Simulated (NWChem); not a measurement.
## Run report: GeNH3ClF, GW calculation (part 1 of 3)

GeNH3ClF, SMILES [NH2][GeH]([F])[Cl], computed with G0W0 (r2SCANh)/STO-6G, RKS (NWChem 7.3.0).

The geometry comes from this level: PBE0-D4/def2-TZVP.

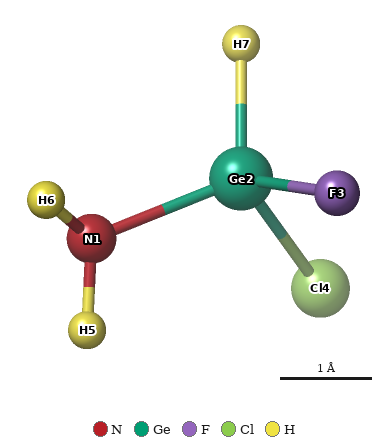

The structure as given in the input (ball-and-stick view, seen at a tilt; atoms are numbered from 1 in the order of the input). Sticks mark near contacts.

### The input
```
start clfgeh3n
memory 2200 mb
charge 0

geometry units angstroms noautosym nocenter noautoz
  N     -0.588700     1.020200    -0.150600
  Ge     0.392900    -0.492200    -0.136800
  F      1.169400    -0.760300     1.394300
  Cl    -0.962200    -2.118500    -0.367300
  H     -1.430800     0.987400     0.406400
  H     -0.080300     1.872400     0.039300
  H      1.499500    -0.509000    -1.185400
end

basis spherical
  * library STO-6G
end

basis "ri basis" spherical bse
  * library def2-SVP-RIFIT
end

dft
  xc hyb_mgga_xc_r2scanh
  grid coarse
  convergence energy 1e-07
  direct
  maxiter 150
  mulliken
end

gw
  method analytic
  states alpha occ 1 vir 3
end

task dft gw
```

Run on 1 thread of Intel Xeon (Granite Rapids), 16 GiB of memory available, shared host.

Command:
```bash
nwchem clfgeh3n.nw > clfgeh3n.out
```

### Log
```
Northwest Computational Chemistry Package (NWChem) 7.3.0
             --------------------------------------------------------

           Job information
           ---------------

    nwchem branch   = 7.3.0
    use scalapack   = T
    input           = clfgeh3n.nw
    prefix          = clfgeh3n.
    data base       = ./clfgeh3n.db
    status          = startup
    nproc           =        1

           Memory information
           ------------------

    heap     =     72089598 doubles =      550.0 Mbytes
    stack    =     72089595 doubles =      550.0 Mbytes
    global   =    144179200 doubles =     1100.0 Mbytes (distinct from heap & stack)
    total    =    288358393 doubles =     2200.0 Mbytes
    verify   = yes
    hardfail = no

           Directory information
           ---------------------

  0 permanent = .
  0 scratch   = .

                                NWChem Input Module
                                -------------------

 Scaling coordinates for geometry "geometry" by  1.889725989
 (inverse scale =  0.529177249)

                             Geometry "geometry" -> ""
                             -------------------------

 Output coordinates in angstroms (scale by  1.889725989 to convert to a.u.)

  No.       Tag          Charge          X              Y              Z
 ---- ---------------- ---------- -------------- -------------- --------------
    1 N                    7.0000    -0.58870000     1.02020000    -0.15060000
    2 Ge                  32.0000     0.39290000    -0.49220000    -0.13680000
    3 F                    9.0000     1.16940000    -0.76030000     1.39430000
    4 Cl                  17.0000    -0.96220000    -2.11850000    -0.36730000
    5 H                    1.0000    -1.43080000     0.98740000     0.40640000
    6 H                    1.0000    -0.08030000     1.87240000     0.03930000
    7 H                    1.0000     1.49950000    -0.50900000    -1.18540000

      Atomic Mass
      -----------

      N                 14.003070
      Ge                73.921900
      F                 18.998400
      Cl                34.968850
      H                  1.007825

 Effective nuclear repulsion energy (a.u.)     393.2395431761

            Nuclear Dipole moment (a.u.)
            ----------------------------
        X                 Y               Z
 ---------------- ---------------- ----------------
     4.9274605152   -92.8146478195     0.2515225291

            XYZ format geometry
            -------------------
     7
 geometry
 N                    -0.58870000     1.02020000    -0.15060000
 Ge                    0.39290000    -0.49220000    -0.13680000
 F                     1.16940000    -0.76030000     1.39430000
 Cl                   -0.96220000    -2.11850000    -0.36730000
 H                    -1.43080000     0.98740000     0.40640000
 H                    -0.08030000     1.87240000     0.03930000
 H                     1.49950000    -0.50900000    -1.18540000

 ==============================================================================
                                internuclear distances
 ------------------------------------------------------------------------------
       center one      |      center two      | atomic units |  angstroms
 ------------------------------------------------------------------------------
    2 Ge               |   1 N                |     3.40732  |     1.80308
    3 F                |   2 Ge               |     3.28350  |     1.73755
    4 Cl               |   2 Ge               |     4.02395  |     2.12938
    5 H                |   1 N                |     1.90896  |     1.01018
    6 H                |   1 N                |     1.90926  |     1.01034
    7 H                |   2 Ge               |     2.88108  |     1.52460
 ------------------------------------------------------------------------------
                         number of included internuclear distances:          6
 ==============================================================================

 ==============================================================================
                                 internuclear angles
 ------------------------------------------------------------------------------
        center 1       |       center 2       |       center 3       |  degrees
 ------------------------------------------------------------------------------
    2 Ge               |   1 N                |   5 H                |   114.98
    2 Ge               |   1 N                |   6 H                |   115.60
    5 H                |   1 N                |   6 H                |   110.07
    1 N                |   2 Ge               |   3 F                |   112.30
    1 N                |   2 Ge               |   4 Cl               |   107.06
    1 N                |   2 Ge               |   7 H                |   113.52
    3 F                |   2 Ge               |   4 Cl               |   105.18
    3 F                |   2 Ge               |   7 H                |   106.26
    4 Cl               |   2 Ge               |   7 H                |   112.27
 ------------------------------------------------------------------------------
                            number of included internuclear angles:          9
 ==============================================================================

 Summary of "ao basis" -> "" (spherical)
 ------------------------------------------------------------------------------
       Tag                 Description            Shells   Functions and Types
 ---------------- ------------------------------  ------  ---------------------
 *                           STO-6G                   on all atoms

 Summary of "ri basis" -> "" (spherical)
 ------------------------------------------------------------------------------
       Tag                 Description            Shells   Functions and Types
 ---------------- ------------------------------  ------  ---------------------
 *                       def2-SVP-RIFIT               on all atoms

                                 NWChem GW Module
                                 ----------------

                                 NWChem DFT Module
                                 -----------------

                      Basis "ao basis" -> "ao basis" (spherical)
                      -----
  [basis functions not shown]

 Summary of "ao basis" -> "ao basis" (spherical)
 ------------------------------------------------------------------------------
       Tag                 Description            Shells   Functions and Types
 ---------------- ------------------------------  ------  ---------------------
 N                           STO-6G                  3        5   2s1p
 Ge                          STO-6G                  8       18   4s3p1d
 F                           STO-6G                  3        5   2s1p
 Cl                          STO-6G                  5        9   3s2p
 H                           STO-6G                  1        1   1s

 Summary of "ao basis" -> "ao basis" (spherical)
 ------------------------------------------------------------------------------
       Tag                 Description            Shells   Functions and Types
 ---------------- ------------------------------  ------  ---------------------
 N                           STO-6G                  3        5   2s1p
 Ge                          STO-6G                  8       18   4s3p1d
 F                           STO-6G                  3        5   2s1p
 Cl                          STO-6G                  5        9   3s2p
 H                           STO-6G                  1        1   1s

  Caching 1-el integrals

            General Information
            -------------------
          SCF calculation type: DFT
          Wavefunction type:  closed shell.
          No. of atoms     :     7
          No. of electrons :    68
           Alpha electrons :    34
            Beta electrons :    34
          Charge           :     0
          Spin multiplicity:     1
          Use of symmetry is: off; symmetry adaption is: off
          Maximum number of iterations: 150
          This is a Direct SCF calculation.
          AO basis - number of functions:    40
                     number of shells:    22
          Convergence on energy requested:  1.00D-07
          Convergence on density requested:  1.00D-05
          Convergence on gradient requested:  5.00D-04

              XC Information
              --------------
          Using LibXC version      7.1.2
                     Hartree-Fock (Exact) Exchange  0.100
                               hyb_mgga_xc_r2scanh  1.000

             Grid Information
             ----------------
          Grid used for XC integration:  coarse
          Radial quadrature: Mura-Knowles
          Angular quadrature: Lebedev.
          Tag              B.-S. Rad. Rad. Pts. Rad. Cut. Ang. Pts.
          ---              ---------- --------- --------- ---------
          N                   0.65       35           8.0       302
          Ge                  1.25       95           8.0       302
          F                   0.50       35           9.0       302
          Cl                  1.00       70          11.0       302
          H                   0.35       35          10.0       302
          Grid pruning is: on
          Number of quadrature shells:   340
          Spatial weights used:  Erf1

          Convergence Information
          -----------------------
          Convergence aids based upon iterative change in
          total energy or number of iterations.
          Levelshifting, if invoked, occurs when the
          HOMO/LUMO gap drops below (HL_TOL):  1.00D-02
          DIIS, if invoked, will attempt to extrapolate
          using up to (NFOCK): 10 stored Fock matrices.

                    Damping( 0%)  Levelshifting(0.5)       DIIS
                  --------------- ------------------- ---------------
          dE  on:    start            ASAP                start
          dE off:    2 iters        150 iters           150 iters

      Screening Tolerance Information
      -------------------------------
          Density screening/tol_rho:  1.00D-10
          AO Gaussian exp screening on grid/accAOfunc:  16
          CD Gaussian exp screening on grid/accCDfunc:  20
          XC Gaussian exp screening on grid/accXCfunc:  20
          Schwarz screening/accCoul:  1.00D-08

      Superposition of Atomic Density Guess
      -------------------------------------

 Sum of atomic energies:       -2676.58389825

      Non-variational initial energy
      ------------------------------

 Total energy =   -2676.757302
 1-e energy   =   -4539.047698
 2-e energy   =    1469.050852
 HOMO         =      -0.180304
 LUMO         =       0.281718

   Time after variat. SCF:      1.1

     ---------------------------------------------
      Total Density - Mulliken Population Analysis
     ---------------------------------------------

    Atom       Charge   Shell Charges
 -----------   ------   -------------------------------------------------------
    1 N    7     7.87   2.00  1.64  4.23
    2 Ge  32    30.34   2.00  2.00  6.00  2.00  5.92  1.04  1.41  9.97
    3 F    9     9.61   2.00  1.95  5.66
    4 Cl  17    17.59   2.00  2.00  5.99  1.96  5.63
    5 H    1     0.74   0.74
    6 H    1     0.74   0.74
    7 H    1     1.12   1.12
   Time prior to 1st pass:      1.1

 Grid_pts file          = ./clfgeh3n.gridpts.0
 Record size in doubles =  12289        No. of grid_pts per rec  =   3070
 Max. records in memory =     38        Max. recs in file   = *********

           Memory utilization after 1st SCF pass:
           Heap Space remaining (MW):       38.06            38064950
          Stack Space remaining (MW):       72.09            72089180

   convergence    iter        energy       DeltaE   RMS-Dens  Diis-err    time
 ---------------- ----- ----------------- --------- --------- ---------  ------
 d= 0,ls=0.0,diis     1  -2679.9158008923 -3.07D+03  5.81D-02  5.18D-01     2.6
 d= 0,ls=0.0,diis     2  -2679.8301087495  8.57D-02  3.58D-02  1.40D+00     4.1
 d= 0,ls=0.0,diis     3  -2680.0500665661 -2.20D-01  8.90D-03  3.57D-02     5.6
 d= 0,ls=0.0,diis     4  -2680.0558194233 -5.75D-03  2.68D-03  8.63D-03     7.1
 d= 0,ls=0.0,diis     5  -2680.0573511103 -1.53D-03  5.62D-04  1.41D-04     8.6
  Resetting Diis
 d= 0,ls=0.0,diis     6  -2680.0573841833 -3.31D-05  9.62D-05  5.58D-06    10.2
 d= 0,ls=0.0,diis     7  -2680.0573854464 -1.26D-06  1.93D-05  9.43D-08    11.7
 d= 0,ls=0.0,diis     8  -2680.0573854452  1.18D-09  1.13D-05  9.39D-08    13.3
 d= 0,ls=0.0,diis     9  -2680.0573854635 -1.83D-08  2.23D-06  3.90D-09    14.9

         Total DFT energy =    -2680.057385463485
      One electron energy =    -4530.891491143611
           Coulomb energy =     1585.400231110063
    Exchange-Corr. energy =     -127.805668606021
 Nuclear repulsion energy =      393.239543176083

 Numeric. integr. density =       67.999974799083

     Total iterative time =     13.8s

                       DFT Final Molecular Orbital Analysis
                       ------------------------------------

 Vector    1  Occ=2.000000D+00  E=-3.985086D+02
              MO Center=  3.9D-01, -4.9D-01, -1.4D-01, r^2= 8.6D-04
   Bfn.  Coefficient  Atom+Function         Bfn.  Coefficient  Atom+Function
  ----- ------------  ---------------      ----- ------------  ---------------
     6      0.998116  2 Ge s

 Vector    2  Occ=2.000000D+00  E=-1.015959D+02
              MO Center= -9.6D-01, -2.1D+00, -3.7D-01, r^2= 3.1D-03
   Bfn.  Coefficient  Atom+Function         Bfn.  Coefficient  Atom+Function
  ----- ------------  ---------------      ----- ------------  ---------------
    29      0.998040  4 Cl s

 Vector    3  Occ=2.000000D+00  E=-4.753800D+01
              MO Center=  3.9D-01, -4.9D-01, -1.4D-01, r^2= 1.5D-02
   Bfn.  Coefficient  Atom+Function         Bfn.  Coefficient  Atom+Function
  ----- ------------  ---------------      ----- ------------  ---------------
     7      1.058171  2 Ge s                  6     -0.429684  2 Ge s
    11      0.077034  2 Ge s

 Vector    4  Occ=2.000000D+00  E=-4.374570D+01
              MO Center=  3.9D-01, -4.9D-01, -1.4D-01, r^2= 1.2D-02
   Bfn.  Coefficient  Atom+Function         Bfn.  Coefficient  Atom+Function
  ----- ------------  ---------------      ----- ------------  ---------------
     9      0.687182  2 Ge py                 8      0.628135  2 Ge px
    10      0.346961  2 Ge pz

 Vector    5  Occ=2.000000D+00  E=-4.374492D+01
              MO Center=  3.9D-01, -4.9D-01, -1.4D-01, r^2= 1.2D-02
   Bfn.  Coefficient  Atom+Function         Bfn.  Coefficient  Atom+Function
  ----- ------------  ---------------      ----- ------------  ---------------
    10      0.759679  2 Ge pz                 9     -0.596481  2 Ge py
     8      0.232939  2 Ge px

 Vector    6  Occ=2.000000D+00  E=-4.374459D+01
              MO Center=  3.9D-01, -4.9D-01, -1.4D-01, r^2= 1.2D-02
   Bfn.  Coefficient  Atom+Function         Bfn.  Coefficient  Atom+Function
  ----- ------------  ---------------      ----- ------------  ---------------
     8      0.733715  2 Ge px                10     -0.538212  2 Ge pz
     9     -0.398931  2 Ge py

 Vector    7  Occ=2.000000D+00  E=-2.460741D+01
              MO Center=  1.2D+00, -7.6D-01,  1.4D+00, r^2= 1.2D-02
   Bfn.  Coefficient  Atom+Function         Bfn.  Coefficient  Atom+Function
  ----- ------------  ---------------      ----- ------------  ---------------
    24      0.996692  3 F  s

 Vector    8  Occ=2.000000D+00  E=-1.424717D+01
              MO Center= -5.9D-01,  1.0D+00, -1.5D-01, r^2= 2.0D-02
   Bfn.  Coefficient  Atom+Function         Bfn.  Coefficient  Atom+Function
  ----- ------------  ---------------      ----- ------------  ---------------
     1      0.995236  1 N  s

 Vector    9  Occ=2.000000D+00  E=-9.191611D+00
              MO Center= -9.6D-01, -2.1D+00, -3.7D-01, r^2= 6.2D-02
   Bfn.  Coefficient  Atom+Function         Bfn.  Coefficient  Atom+Function
  ----- ------------  ---------------      ----- ------------  ---------------
    30      1.052021  4 Cl s                 29     -0.364482  4 Cl s
    34      0.045665  4 Cl s
```

The NWChem run behind this (7 atoms in its input) took 17 s on one thread of Intel Xeon 6975P-C (Granite Rapids). The machine was shared with other jobs.
